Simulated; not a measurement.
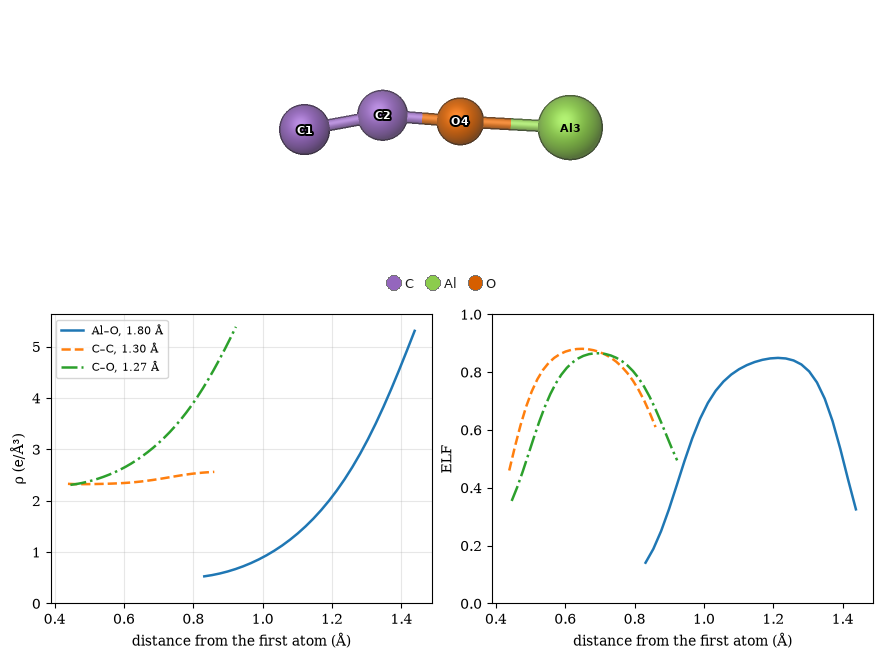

The picture shows: C2AlO (SMILES [C]#C[O][Al]) (doublet). Total electron density and electron localisation function along straight lines between neighbouring atoms. The curves leave out the atomic cores. The structure is drawn too.

Geometry: BLYP-D3(BJ)/def2-SVP.

Level of theory: isolated molecule in a Gaussian basis; Kohn-Sham density functional theory, functional PBE0.

Question: Compare the contacts.

Answer: Al–O (1.80 Å): ρ at the midpoint is about 0.62 e/Å³; the ELF peaks at about 0.85 in the valence shell of O, 0.6 Å from its nucleus, and is about 0.35 at the midpoint.
C–C (1.30 Å): ρ at the midpoint is about 2.4 e/Å³; the ELF peaks at about 0.90 between the atoms (a multiple bond).
C–O (1.27 Å): ρ is about 2.8 e/Å³ halfway; the ELF peaks at about 0.85 between the atoms; a polar covalent bond.

Run time: the run behind this (4 atoms in its input) took 43 s of wall time on one thread of Arm Neoverse V1. The host was shared, so the time is rough. The program was a development build.
